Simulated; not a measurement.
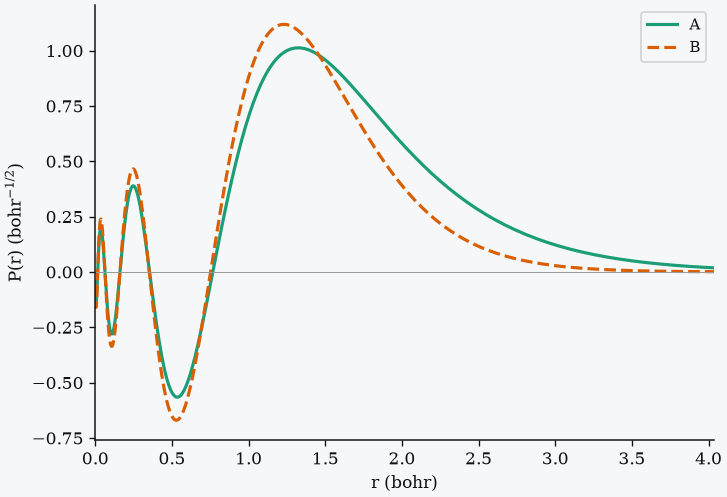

Two charge states of neptunium were computed: Np²⁺ in [Rn] 5f4 7s1 (5f5/2: 4); Np¹³⁺ in [Xe] 4f14 5d10 6s1 6p1 (6p1/2: 1). All numbers are computed, not measured: Dirac Kohn-Sham, relativistic LDA (MacDonald-Vosko exchange, VWN5 correlation), spin-unpolarised, spherical densities, finite nucleus (the in-house radial solver).

The plot shows P(r) = r R(r) of the 6s orbital in both runs (large components where relativistic).

Which curve belongs to which run?

A is Np²⁺ in [Rn] 5f4 7s1 (5f5/2: 4) (⟨r⟩ = 1.44 bohr, eigenvalue −64.3 eV); B is Np¹³⁺ in [Xe] 4f14 5d10 6s1 6p1 (6p1/2: 1) (⟨r⟩ = 1.26 bohr, eigenvalue −229.9 eV). Fewer electrons screen less, so the orbital shrinks.

Time and hardware: of two timed runs behind this, the shorter took 0.4 s of wall time and the longer 0.5 s, on one thread (processor not recorded).
